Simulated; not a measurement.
## Geometry relaxation of Mo

System: Mo (Im-3m, 1 atom in the cell).
Method: DFT, LDA, PAW with the program's default frozen-core files, scalar-relativistic, no spin polarisation.

The structure was built on a prototype by a generator; it need not be a known phase. It belongs to a series of runs on one base structure; here: bulk cell relaxed. Figures and captions count atoms from 1; the log counts them from 0 in places.

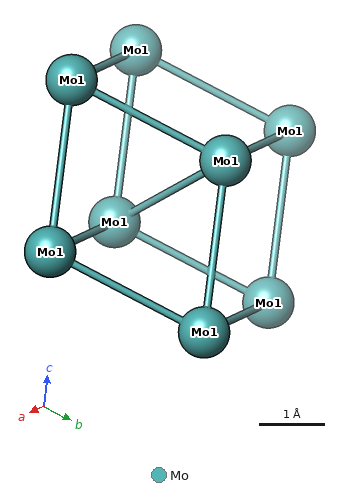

Figure 1. The structure as given in the input (ball-and-stick view of the cell of the calculation, seen slightly off an axis; atoms are numbered from 1 in the order of the input).

### Input
```yaml
crystal:
  lattice:
    - [-1.5565453357, 1.5565453357, 1.5565453357]
    - [1.5565453357, -1.5565453357, 1.5565453357]
    - [1.5565453357, 1.5565453357, -1.5565453357]
  atoms:
    - { symbol: Mo, position: [0.0, 0.0, 0.0] }
kpoints:
  mp_grid: { grid: [20, 20, 20] }
scf:
  occupations: { method: fermi_dirac, width: 0.1 }
hamiltonian:
  xc: lda
  pseudopotentials: { kind: paw }
output:
  forces: true
  stress: true
relax:
  f_tol: 0.005
  max_steps: 40
  cell: {}
```

Launch command:
```bash
dft run input.yaml --threads 1 --pin off --max-ram 3584MiB --backend cpu --events-out ev --progress --plain --runs-dir out
```

### The program's output
```
Engine: dft, x86_64-unknown-linux-gnu
Pseudopotentials: kind: paw
Pseudopotential: Mo, paw, valence charge 14, recommended cutoff 420 eV (normal), Mo.paw
Functional definition: SPW92
  exchange = slater_x
  correlation = pw_c
Crystal: 1 atoms, lattice volume = 15.085 Å³
Basis set: ecut = 420 eV, 321 PW (Γ)
Bands: 11, of which v1, the nominal top of the filled ones, is band 7 counted from 1 (6 counted from 0)
Symmetry: 48 space group operations
Space group: Im-3m (ITA 229), of the structure as read, at distance tolerance 2.5e-5 Å
k-points: 256 of 8000
Non-local potential: Mo, projectors of the file, l = 0: 3, l = 1: 2, l = 2: 2, l = 3: 1
PAW form: soft (Blöchl's): semilocal exchange-correlation on the pseudo side does not see the compensation charge
PAW frozen core: Mo, regenerated for the run's functional, and the local potential with it (the file was generated under x = pbe(κ = 0.804, μ = 0.2195149727645171), c = pbe(β = 0.06672455060314922))
PAW one-centre angular grid: Mo, 590 points (default); XC on 64 Gauss nodes
Initial density: superposition of atomic densities (neutral atoms: chi_scale 0, normalization atom), corrected by the library's trained network
Initial wavefunctions: pseudopotential atomic-orbital guess
Functional: x = slater, c = lda
SCF iter   1: F=—  HF=-4842.871802 eV  |F-HF|=—  |Δ(HF+E_count)|=         —  Δρ=7.51e-3  dr2=1.96e-3  ethr=1.77e-3  ⟨swp⟩=5.0  Hψ=16572  notcnv=0
preconditioner: auto → none  [metal: Δε(μ)=0.043 eV  Ē_g=8.630 eV  σ=0.100 eV  W_gap=0.11  n_scr=0 (ndim 8)  ℏωp=23.4 eV  f_vac=0.000  D(μ)=0.61/eV (n_scr^D=0)]
SCF iter   2: F=—  HF=-4842.871389 eV  |F-HF|=—  |Δ(HF+E_count)|=   4.13e-4  Δρ=3.66e-3  dr2=4.23e-4  ethr=1.40e-5  ⟨swp⟩=1.9  Hψ=5370  notcnv=0
SCF iter   3: F=—  HF=-4842.871328 eV  |F-HF|=—  |Δ(HF+E_count)|=   6.12e-5  Δρ=5.66e-4  dr2=3.69e-5  ethr=3.02e-6  ⟨swp⟩=3.0  Hψ=4612  notcnv=0
SCF iter   4: F=—  HF=-4842.871313 eV  |F-HF|=—  |Δ(HF+E_count)|=   1.50e-5  Δρ=1.05e-4  dr2=6.38e-7  ethr=2.64e-7  ⟨swp⟩=2.1  Hψ=4141  notcnv=0
SCF iter   5: F=—  HF=-4842.871313 eV  |F-HF|=—  |Δ(HF+E_count)|=   6.30e-8  Δρ=5.40e-5  dr2=1.84e-7  ethr=4.55e-9  ⟨swp⟩=2.0  Hψ=4619  notcnv=0
SCF iter   6: F=-4842.871313 eV  HF=-4842.871313 eV  |F-HF|=1.36e-8  |Δ(HF+E_count)|=   7.80e-8  Δρ=1.72e-5  dr2=1.70e-8  ethr=7.14e-10  ⟨swp⟩=4.0  Hψ=8838  notcnv=0
SCF 1 converged in 6 iterations: F = -4842.871313 eV  dr2 = 1.70e-8
  greatest PAW one-centre occupation: 0.999 electrons in one spin orbital (limit 2), on the Mo atom at site 0 (counted from 0), in its partial waves of l = 0
relax step   1: F+E_penalty+E_count = -4842.87131259 eV  Δ(F+E_penalty+E_count) = +0.000e0 eV  max|allowed force component| = 0.000e0 eV/Å  Δτ_max = 0.0000 Å  P = -0.382 GPa  Ω = 15.085 Å³  (6 SCF iters, dr2 threshold 1.00e-7 eV, accepted)
Crystal: 1 atoms, lattice volume = 15.030 Å³
Initial density: handed on by an earlier stage of this run
Initial wavefunctions: those handed on with the density
iter 1 solved again at ethr=2.88e-8 eV; its pass at ethr=3.10e-3 eV (dr2=4.03e-6 eV) is discarded
SCF iter   1: F=—  HF=-4842.871264 eV  |F-HF|=—  |Δ(HF+E_count)|=         —  Δρ=2.34e-4  dr2=2.64e-6  ethr=2.88e-8  ⟨swp⟩=2.0  Hψ=19375  notcnv=0
preconditioner: auto → none  [metal: Δε(μ)=0.037 eV  Ē_g=8.659 eV  σ=0.100 eV  W_gap=0.09  n_scr=0 (ndim 8)  ℏωp=23.5 eV  f_vac=0.000  D(μ)=0.61/eV (n_scr^D=0)]
SCF iter   2: F=—  HF=-4842.871264 eV  |F-HF|=—  |Δ(HF+E_count)|=   3.74e-7  Δρ=1.09e-4  dr2=5.68e-7  ethr=1.89e-8  ⟨swp⟩=1.0  Hψ=2816  notcnv=0
SCF iter   3: F=-4842.871264 eV  HF=-4842.871264 eV  |F-HF|=9.92e-9  |Δ(HF+E_count)|=   1.88e-7  Δρ=1.10e-5  dr2=1.42e-8  ethr=7.14e-10  ⟨swp⟩=3.0  Hψ=10008  notcnv=0
SCF 2 converged in 3 iterations: F = -4842.871264 eV  dr2 = 1.42e-8
relax step   2: F+E_penalty+E_count = -4842.87126430 eV  Δ(F+E_penalty+E_count) = +4.830e-5 eV  max|allowed force component| = 0.000e0 eV/Å  Δτ_max = 0.0000 Å  P = +0.689 GPa  Ω = 15.030 Å³  energy of the carried Pulay correction = +4.303e-6 eV  (3 SCF iters, dr2 threshold 1.00e-7 eV, rejected (line search))
Crystal: 1 atoms, lattice volume = 15.065 Å³
iter 1 solved again at ethr=1.02e-8 eV; its pass at ethr=3.10e-3 eV (dr2=1.43e-6 eV) is discarded
SCF iter   1: F=—  HF=-4842.871337 eV  |F-HF|=—  |Δ(HF+E_count)|=         —  Δρ=1.40e-4  dr2=9.69e-7  ethr=1.02e-8  ⟨swp⟩=2.0  Hψ=19372  notcnv=0
preconditioner: auto → none  [metal: Δε(μ)=0.041 eV  Ē_g=8.639 eV  σ=0.100 eV  W_gap=0.10  n_scr=0 (ndim 8)  ℏωp=23.4 eV  f_vac=0.000  D(μ)=0.61/eV (n_scr^D=0)]
SCF iter   2: F=—  HF=-4842.871338 eV  |F-HF|=—  |Δ(HF+E_count)|=   1.71e-7  Δρ=6.74e-5  dr2=2.15e-7  ethr=6.92e-9  ⟨swp⟩=1.0  Hψ=2816  notcnv=0
SCF iter   3: F=—  HF=-4842.871338 eV  |F-HF|=—  |Δ(HF+E_count)|=   7.47e-8  Δρ=2.83e-6  dr2=5.68e-10  ethr=1.54e-9  ⟨swp⟩=1.0  Hψ=2816  notcnv=0
SCF iter   4: F=—  HF=-4842.871338 eV  |F-HF|=—  |Δ(HF+E_count)|=  4.64e-11  Δρ=1.24e-6  dr2=1.83e-10  ethr=4.06e-12  ⟨swp⟩=2.0  Hψ=4635  notcnv=0
SCF iter   5: F=-4842.871338 eV  HF=-4842.871338 eV  |F-HF|=1.82e-12  |Δ(HF+E_count)|=  6.09e-11  Δρ=1.97e-7  dr2=3.98e-12  ethr=1.00e-12  ⟨swp⟩=3.5  Hψ=12088  notcnv=0
SCF 3 converged in 5 iterations: F = -4842.871338 eV  dr2 = 3.98e-12
relax step   3: F+E_penalty+E_count = -4842.87133762 eV  Δ(F+E_penalty+E_count) = -2.503e-5 eV  max|allowed force component| = 0.000e0 eV/Å  Δτ_max = 0.0000 Å  P = -0.000 GPa  Ω = 15.065 Å³  energy of the carried Pulay correction = +1.537e-6 eV  (5 SCF iters, accepted)
Initial wavefunctions: pseudopotential atomic-orbital guess (no wavefunctions were taken with the density)
iter 1 solved again at ethr=4.55e-8 eV; its pass at ethr=3.10e-3 eV (dr2=6.37e-6 eV) is discarded
SCF iter   1: F=—  HF=-4842.871336 eV  |F-HF|=—  |Δ(HF+E_count)|=         —  Δρ=6.92e-7  dr2=1.60e-11  ethr=4.55e-8  ⟨swp⟩=3.2  Hψ=24702  notcnv=0
eigensolver tolerance schedule: the retry pair's looser diagonalisation over-reported the residual by 397946.86 of it (diagonalisation noise at an unbounded share of the residual, at the tolerance the schedule requests for it); recorded, not acted on — ethr = c·dr2/N_el stays at c = 1.0e-1
SCF iter   2: F=—  HF=-4842.871336 eV  |F-HF|=—  |Δ(HF+E_count)|=   2.97e-7  Δρ=4.18e-7  dr2=4.13e-12  ethr=1.00e-12  ⟨swp⟩=3.8  Hψ=13992  notcnv=0
SCF iter   3: F=-4842.871336 eV  HF=-4842.871336 eV  |F-HF|=9.09e-13  |Δ(HF+E_count)|=    0.00e0  Δρ=2.48e-7  dr2=1.01e-12  ethr=1.00e-12  ⟨swp⟩=3.0  Hψ=10284  notcnv=0
SCF 4 converged in 3 iterations: F = -4842.871336 eV  dr2 = 1.01e-12
relax step   4: F+E_penalty+E_count = -4842.87133631 eV  Δ(F+E_penalty+E_count) = +1.309e-6 eV  max|allowed force component| = 0.000e0 eV/Å  Δτ_max = 0.0000 Å  P = -0.000 GPa  Ω = 15.065 Å³  stress off target by 4.01e-4 GPa  SCF on the basis re-selected at this cell (its energy is not comparable with the rows above)  (3 SCF iters)
```

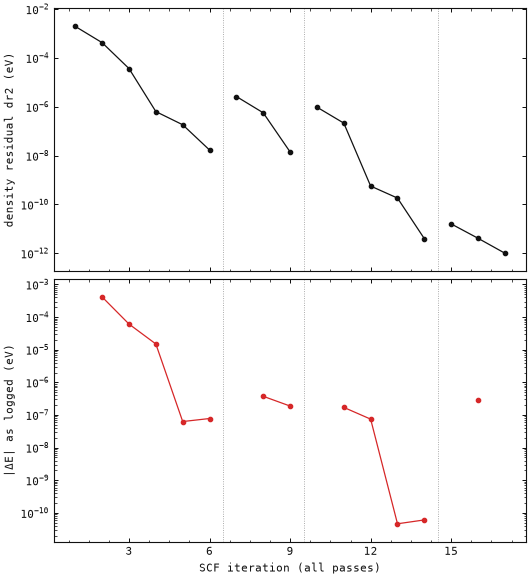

Figure 2. Convergence of the self-consistent field: density residual dr2 and size of the energy change against the SCF iteration. The dotted lines part the SCF passes of the relaxation: geometry steps, rejected trials and re-solves on a re-selected basis. The passes take 6, 3, 5 and 3 iterations.

```
basis re-selected at this cell: Δ(F+E_penalty+E_count) = +1.309e-6 eV, ΔP = -0.000 GPa vs the last step (what re-selecting the basis moved, of the pressure what is left beyond the Pulay correction that the steps carried, after the strain that the cell walked since its last selection, with what the two solves' SCF thresholds leave and, on support functions, any second-order correction that the steps lacked; it is no measure of the basis error at this ecutwfc). This SCF's stress stands 4.01e-4 GPa from its target on what of the cell is left free (relax.cell.stress_tol is 5.00e-2 GPa) and its largest allowed force component is 0.00e0 eV/Å (relax.f_tol is 5.00e-3 eV/Å): within both
SCF converged after 3 iterations
Free energy (F): -4842.871336 eV
Harris-Foulkes:  -4842.871336 eV  (|F-HF|=9.09e-13)
Internal energy: -4842.851044 eV  (E = F + TS)
E sigma→0 (E₀):  -4842.861190 eV
Entropy (-TS):   -0.020293 eV (-20.293 meV/atom)
Fermi energy:    21.750822 eV
--- Per-component energies (eV) ---
  E_band       = -45.803744
  E_kinetic    = 442.866749
  E_local      = -762.754424  (includes V_loc(G=0)·N_el)
  E_nonlocal   = 147.875348
  E_hartree    = 251.643841
  E_xc         = -183.042535
  E_vxc        = -229.473614  (∫ρ·V_xc dr)
  E_paw        = -3089.527740  (= ΣΔE_a)
  E_vpaw       = -147.605512  (= ΣTr[D̂ρ^β])
  E_aug_tail   = 0.000032  (compensation charges beyond the density's cutoff)
  E_ewald      = -1650.385131
  E_core_change = 0.472816  (= ΣΔE_core)
  E_smearing   = -0.020293  (= −TS)
  E_closure    = -0.000000  (closes the sum)
  Σ components = -4842.871336   (vs F -4842.871336, Δ=0.00e0)
--- Forces (eV/Å), atoms counted from 1 ---
  atom   1  Mo     0.00000000    -0.00000000     0.00000000
  max |Σ_I F_I| component: 1.20e-30 eV/Å
--- Stress (GPa, compression-positive) ---
       -0.000401       0.000000      -0.000000
       -0.000000      -0.000401       0.000000
        0.000000       0.000000      -0.000401
  P = ⅓ Tr σ = -0.0004 GPa (-0.004 kbar)
--- Relaxed structure (3 steps of the walk, 2 accepted, 1 SCFs on fresh bases) ---
  F+E_penalty+E_count = -4842.87133631 eV   max|allowed force component| = 0.000e0 eV/Å   (the final SCF, on the basis selected at the relaxed cell)
  cell:  # Å, volume = 15.0653 Å³
    - [-1.5558670849850291, 1.5558670849850291, 1.5558670849850291]
    - [1.5558670849850291, -1.5558670849850291, 1.5558670849850291]
    - [1.5558670849850291, 1.5558670849850291, -1.5558670849850291]
  atoms:
    - { symbol: Mo, position: [0.0, 0.0, 0.0] }
```

### Trajectory as extended XYZ (Å, eV, eV/Å), 4 frames, from step=1 to step=4
```
1
Lattice="-1.5565 1.5565 1.5565 1.5565 -1.5565 1.5565 1.5565 1.5565 -1.5565" Properties=species:S:1:pos:R:3:forces:R:3 step=1 energy=-4842.87131 pressure_GPa=-0.38
Mo    0.0000    0.0000    0.0000    0.0000   0.0000   0.0000
1
Lattice="-1.5546 1.5546 1.5546 1.5546 -1.5546 1.5546 1.5546 1.5546 -1.5546" Properties=species:S:1:pos:R:3:forces:R:3 step=2 energy=-4842.87126 pressure_GPa=0.69 accepted=F
Mo    0.0000    0.0000    0.0000    0.0000   0.0000   0.0000
1
Lattice="-1.5559 1.5559 1.5559 1.5559 -1.5559 1.5559 1.5559 1.5559 -1.5559" Properties=species:S:1:pos:R:3:forces:R:3 step=3 energy=-4842.87134 pressure_GPa=-0.00
Mo    0.0000    0.0000    0.0000    0.0000   0.0000   0.0000
1
Lattice="-1.5559 1.5559 1.5559 1.5559 -1.5559 1.5559 1.5559 1.5559 -1.5559" Properties=species:S:1:pos:R:3:forces:R:3 step=4 energy=-4842.87134 pressure_GPa=-0.00
Mo    0.0000    0.0000    0.0000    0.0000   0.0000   0.0000
```

### Key numbers

| quantity | value |
| --- | --- |
| outcome | converged |
| space group (tolerance 0.01 Å) | Im-3m (229) |
| electrons treated | 14 |
| free energy | −4842.8713 eV |
| Fermi energy | 21.751 eV |
| pressure | 0.00 GPa |
| final volume | 15.07 Å³ |
| largest force (length of the vector) at the end | under 0.001 eV/Å |
| final cell | a = 2.695 Å, b = 2.695 Å, c = 2.695 Å, α = 109.47°, β = 109.47°, γ = 109.47° |
| hardware | 1 thread of Intel Xeon (Granite Rapids), 64 GiB of memory available, shared host |
| wall time | 4.4 s |
| peak memory | 0.39 GiB |
